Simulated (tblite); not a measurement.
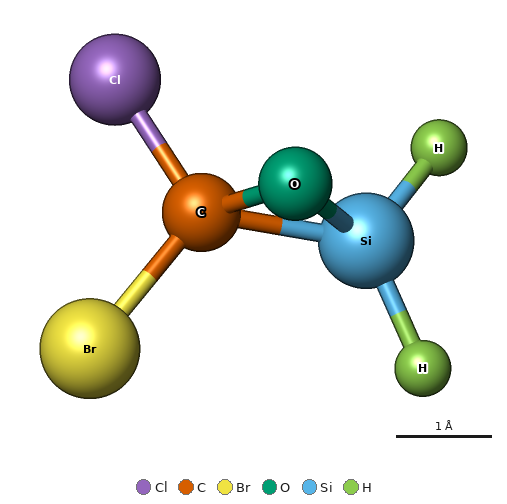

Figure 1. The structure (ball-and-stick view, seen at a tilt). Bond lengths as drawn: Br–C 1.93 Å, C–Cl 1.75 Å, C–O 1.41 Å, C–Si 1.81 Å, H–Si 1.47 Å and O–Si 1.69 Å.

**Polarizability calculation, with input and output: CH2BrClOSi**

- system: CH2BrClOSi
- method: GFN2-xTB, R-SCC (tblite 0.8.0)

The geometry comes from this level: PBE0-D4/def2-TZVP.

**Input file (job.py)**
```python
# GFN2-xTB finite-field polarizability
import json
import numpy as np
from tblite.interface import Calculator
from tblite.library import ffi
from tblite.interface import symbols_to_numbers

symbols = list(map(str, np.loadtxt("start.xyz", skiprows=2, usecols=0, dtype=str, ndmin=1)))
numbers = np.array(symbols_to_numbers(symbols))
positions = np.loadtxt("start.xyz", skiprows=2, usecols=(1, 2, 3), ndmin=2) / 0.529177210903

def dipole(field):
    calculator = Calculator("GFN2-xTB", numbers, positions, charge=0, uhf=0)
    calculator.set("verbosity", 0)
    calculator.set("accuracy", 0.01)
    calculator.add("electric-field", ffi.new("double[3]", list(field)))
    return calculator.singlepoint()

F = 0.001  # field step, atomic units
sp = dipole([0.0, 0.0, 0.0])
alpha = np.array([(dipole(F * v).get('dipole') - dipole(-F * v).get('dipole')) / (2 * F) for v in np.eye(3)])
print(f"E = {sp.get('energy'):.8f} Eh")
print("polarizability tensor (bohr^3)")
for row in alpha:
    print("".join(f"{v:12.4f}" for v in row))
w = np.linalg.eigvalsh((alpha + alpha.T) / 2)
print("principal values", np.round(w, 3), " isotropic %.3f" % w.mean())
out = {k: np.asarray(sp.get(k)).tolist() for k in ("energy", "gradient", "charges", "dipole", "orbital-energies", "orbital-occupations")}
out.update(symbols=symbols, positions=(positions * 0.529177210903).tolist(), alpha=alpha.tolist())
json.dump(out, open("results.json", "w"))
```

**File start.xyz**
```
7

Cl    -0.382500    -1.581800     1.654900
C     -0.129800    -0.797200     0.108300
Br    -0.729300    -1.913000    -1.350400
O      1.175400    -0.304400    -0.069400
Si     0.094000     0.990900    -0.086100
H      0.145300     1.885700     1.085000
H     -0.111900     1.651900    -1.388000
```

Run on 1 thread of Intel Xeon @ 2.50GHz (Skylake/Cascade Lake), 189 GiB of memory available, shared host.

Run as:
```bash
python job.py
```

**What the program printed**
```
E = -17.57741785 Eh
polarizability tensor (bohr^3)
     93.4759     12.7424      9.0871
     12.7437    135.7788      8.0370
      9.0874      8.0370    161.6275
principal values [ 89.313 135.497 166.072]  isotropic 130.294
```

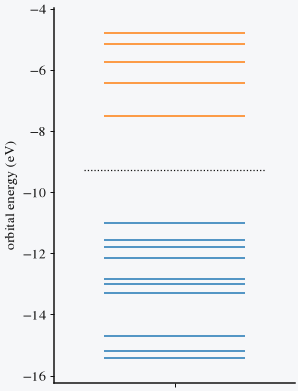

Figure 2. Orbital energies near the frontier; the dotted line parts filled from empty levels, and levels within 0.02 eV of each other stand side by side. Highest filled −11.03 eV, lowest empty −7.51 eV, 3.52 eV apart.

**Results in brief**

| quantity | value |
| --- | --- |
| outcome | converged |
| total energy | −17.577418 hartree |
| basis functions | 37 |
| largest force | 2.029 eV/Å |
| HOMO | −11.03 eV |
| LUMO | −7.51 eV |
| dipole moment | 4.68 D |
| wall time | 0.6 s |
| peak memory | 0.067 GiB |
